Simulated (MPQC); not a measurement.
**HCl (hydrogen chloride) at HF/def2-TZVPPD**

Aim: the vertical electron affinity of HCl (hydrogen chloride) at HF/def2-TZVPPD, from 2 runs. 

The calculation is run with MPQC 2.3.1.

14 further runs of the same task are left out: 3 that didn't finish, 11 set aside as unsound or not needed.

### 1 The molecule

The species is HCl (2 atoms), meant as a singlet with charge 0. As SMILES, `Cl`. Geometry: relaxed at PBE0-D4/def2-TZVP.

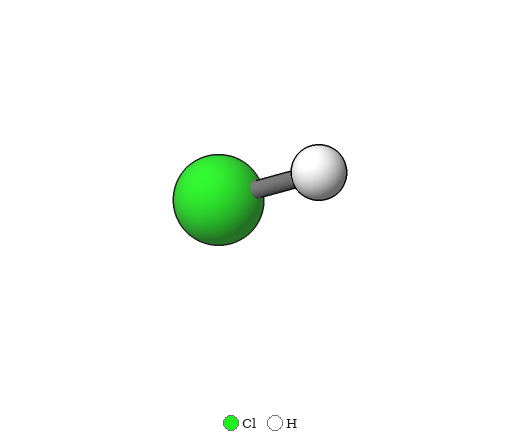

Viewed from a chosen angle; chlorine green, hydrogen white.

### 2 The energy at HF/def2-TZVPPD

File mol.in:

```
% ClH
molecule<Molecule>: (
   symmetry = c1
   unit = angstrom
   { atoms geometry } = {
      Cl [ 0.546000 -0.178500 0.280800 ]
      H  [ -0.546000 0.178500 -0.280800 ]
   }
)
basis<GaussianBasisSet>: (
   name = "def2-TZVPPD"
   molecule = $:molecule
   basisdir = "."
   puream = yes
)
mpqc: (
   checkpoint = no
   savestate = no
   restart = no
   do_energy = yes
   do_gradient = no
   optimize = no
   mole<CLHF>: (
      molecule = $:molecule
      basis = $:basis
      total_charge = 0
      memory = 1000000000
      print_evals = yes
      print_npa = yes
      maxiter = 120
      value_accuracy = 1e-08
      guess_wavefunction<CLHF>: (
         molecule = $:molecule
         total_charge = 0
         memory = 1000000000
         value_accuracy = 1e-3
         basis<GaussianBasisSet>: (
            name = "3-21G"
            molecule = $:molecule
         )
      )
   )
)
```

The basis set def2-TZVPPD is read from a file made from the Basis Set Exchange's data (not shown).

Started as:

```console
$ mpqc -o mol.out mol.in
```

Output, cut to the lines that bear on the results:

```text
MPQC: Massively Parallel Quantum Chemistry
[...]
      CLSCF::init: total charge = 0
[...]
      nbasis = 15
[...]
      iter     1 energy = -457.6208639288 delta = 4.95097e-01
[...]
  LUMO is    10   A =   0.069910
  total scf energy = -460.0999197344
Value of the MolecularEnergy: -460.0999197344
[...]
      symmetry = c1
[...]
```

Wall time 2.9 s (1 thread of Arm Neoverse V1, shared host); peak memory 0.29 GiB.

### 3 The doublet anion

File job.in:

```
% emacs should use -*- KeyVal -*- mode
molecule<Molecule>: (
   symmetry = c1
   unit = angstrom
   { atoms geometry } = {
      Cl [ 0.546000      -0.178500       0.280800 ]
      H  [ -0.546000       0.178500      -0.280800 ]
   }
)
basis<GaussianBasisSet>: (
   name = "def2-TZVPPD"
   molecule = $:molecule
   basisdir = "."
   puream = yes
)
mpqc: (
   checkpoint = no
   savestate = no
   restart = no
   do_energy = yes
   do_gradient = no
   optimize = no
   mole<UHF>: (
      molecule = $:molecule
      basis = $:basis
      total_charge = -1
      multiplicity = 2
      memory = 1000000000
      print_evals = yes
      print_npa = yes
      maxiter = 120
      value_accuracy = 1e-08
      guess_wavefunction<HSOSHF>: (
         molecule = $:molecule
         total_charge = -1
         multiplicity = 2
         memory = 1000000000
         value_accuracy = 1e-3
         basis<GaussianBasisSet>: (
            name = "STO-3G"
            molecule = $:molecule
         )
         guess_wavefunction<ExtendedHuckelWfn>: (
            molecule = $:molecule
            total_charge = -1
            multiplicity = 2
            basis<GaussianBasisSet>: (
               name = "STO-3G"
               molecule = $:molecule
            )
         )
      )
   )
)
```

The basis set def2-TZVPPD is read from a file made from the Basis Set Exchange's data (not shown).

Started as:

```console
$ mpqc job.in > job.out
```

Output, cut to the lines that bear on the results:

```text
MPQC: Massively Parallel Quantum Chemistry
[...]
      HSOSSCF::init: total charge = -1
[...]
      iter     1 energy = -454.3394723785 delta = 9.28071e-01
[...]
  <S^2>      = 0.750828
  total scf energy = -460.0347020144
Value of the MolecularEnergy: -460.0347020144
[...]
      symmetry = c1
[...]
      nbasis = 68
[...]
    nalpha = 10
    nbeta = 9
[...]
```

Run time: 17 s. Hardware: 1 thread of Arm Neoverse V1, shared host; peak memory 0.49 GiB.

### 4 Summary of results

At HF/def2-TZVPPD:

| quantity | value |
| --- | --- |
| singlet HCl: total energy | -460.09992 Eh |
| singlet HCl: HOMO energy | -12.98 eV |
| singlet HCl: LUMO energy | 1.90 eV |
| singlet HCl: HOMO–LUMO gap | 14.88 eV |
| doublet anion: total energy | -460.03470 Eh |
| doublet anion: ⟨S²⟩ | 0.751 |
| vertical electron affinity (to the doublet anion) | -1.775 eV |

**Reading.** The anion lies 1.77 eV (171 kJ/mol) above the neutral: the electron isn't bound at this level, and such a value depends on the basis. Hartree–Fock misses the correlation that binds many anions.
